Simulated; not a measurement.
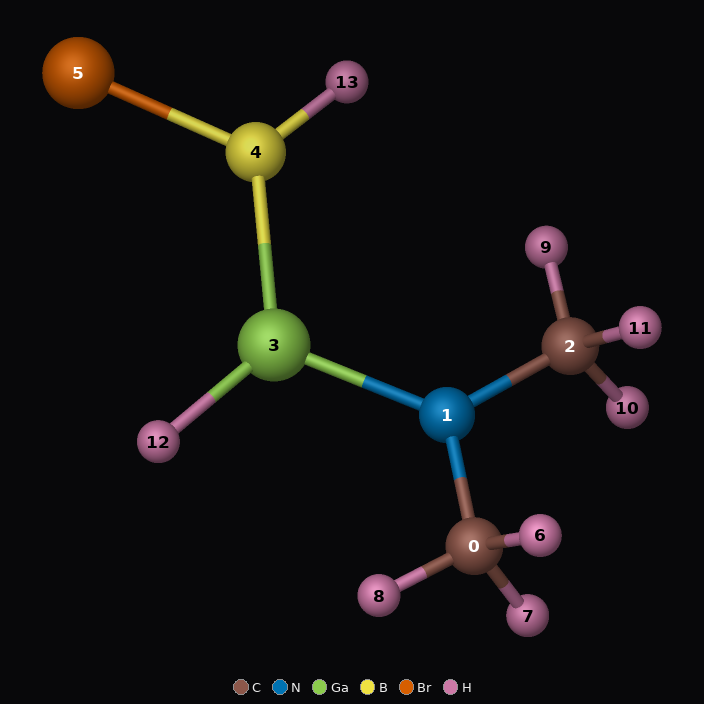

The picture shows the input geometry. Atoms are numbered from 0, in the order of the input.

Input:

```yaml
crystal:
  periodic: [false, false, false]
  atoms:
    - {symbol: C, position_ang: [0.469235, -0.811348, 1.773739]}
    - {symbol: N, position_ang: [0.196038, -0.321550, 0.447458]}
    - {symbol: C, position_ang: [0.798181, -1.134711, -0.576853]}
    - {symbol: Ga, position_ang: [-0.807248, 1.172050, 0.117049]}
    - {symbol: B, position_ang: [-1.083934, 1.724641, -1.881434]}
    - {symbol: Br, position_ang: [-2.108292, 3.278313, -2.291967]}
    - {symbol: H, position_ang: [1.549665, -0.838144, 1.978217]}
    - {symbol: H, position_ang: [0.091256, -1.835217, 1.910476]}
    - {symbol: H, position_ang: [-0.001325, -0.174079, 2.524528]}
    - {symbol: H, position_ang: [0.574991, -0.739611, -1.569416]}
    - {symbol: H, position_ang: [0.432382, -2.171144, -0.534963]}
    - {symbol: H, position_ang: [1.891774, -1.176327, -0.467082]}
    - {symbol: H, position_ang: [-1.343407, 1.864655, 1.416177]}
    - {symbol: H, position_ang: [-0.659328, 1.162452, -2.845919]}
basis:
  gaussian: {orbitals: "6-31G*"}
hamiltonian: {xc: {name: BLYP}, dispersion: d3bj}
md: {timestep: 1 fs, n_steps: 30, ensemble: nvt_nose_hoover, temperature: 500, initial_velocities: maxwell_boltzmann, seed: 865}
```

Command:

```sh
dft run in.yaml --threads 2 --pin off --events-out ev --progress --plain --max-ram 32768MiB --backend cpu
```

What the program printed (its end):

```
mean field -126779.44598001 eV, -4659.0587055706 hartree, gradient 1.6e-5 eV, S^2 0.000000; 0 other end points of the search recorded, 0 dependent functions left out
the calculation of the forces begins
reference -126779.44638074 eV, -4659.0587202970 hartree; 49, 49 occupied and 97, 97 virtual orbitals, 1757 factors
1757 factors; their error is unknown
mean field -126779.44598001 eV, -4659.0587055706 hartree, gradient 1.6e-5 eV, S^2 0.000000; 1 other end points of the search recorded, 0 dependent functions left out
the calculation of the forces begins
reference -126779.44638074 eV, -4659.0587202970 hartree; 49, 49 occupied and 97, 97 virtual orbitals, 1757 factors
md step    30: t =    30.00 fs  T =   200.1 K  F+E_penalty+E_count = -126780.12759334 eV  E_kin = 0.310316 eV  conserved = -126779.83262348 eV  (54 SCF iters, 3 dispersion substeps)
Total energy: -126780.12799407 eV, -4659.0837691249 hartree
Atom 0 at     0.528341    -0.829085     1.746653 Å, force    -0.387346    -0.453517    -1.239852 eV/Å
Atom 1 at     0.276069    -0.369474     0.375098 Å, force    -0.063220     0.653429    -0.556605 eV/Å
Atom 2 at     0.902243    -1.237328    -0.665634 Å, force     0.043771     0.025439     1.963361 eV/Å
Atom 3 at    -0.855569     1.200400     0.188113 Å, force     0.345591    -0.832957     0.843104 eV/Å
Atom 4 at    -1.176783     1.703440    -1.791599 Å, force     0.533736    -0.713674    -0.786858 eV/Å
Atom 5 at    -2.095622     3.289379    -2.335823 Å, force    -0.275381     0.416104    -0.117285 eV/Å
Atom 6 at     1.606563    -1.051262     1.866992 Å, force    -0.112458    -0.395283     0.173689 eV/Å
Atom 7 at    -0.144073    -1.741333     1.873400 Å, force     0.847970     0.700435     0.785205 eV/Å
Atom 8 at     0.309381     0.050191     2.342259 Å, force    -0.450314    -0.257614     1.027063 eV/Å
Atom 9 at     0.795016    -0.714352    -1.587164 Å, force     0.107663     0.297934    -1.244193 eV/Å
Atom 10 at     0.320130    -2.209785    -0.713897 Å, force     0.877355     0.399863     0.001043 eV/Å
Atom 11 at     2.022759    -1.364213    -0.385414 Å, force    -1.451251    -0.241954    -0.611032 eV/Å
Atom 12 at    -1.339721     1.590258     1.748320 Å, force     0.289859    -0.068313    -1.036930 eV/Å
Atom 13 at    -0.756633     1.022360    -2.748799 Å, force    -0.305975     0.470109     0.799291 eV/Å
Dipole moment:     0.221191    -0.311945     0.020701 e Å
```

The run converged.

Cost: the run behind this (14 atoms in its input) took 97 s of wall time on 2 threads of AMD EPYC 7R13. The host was shared, so the time is rough. The program was a development build.
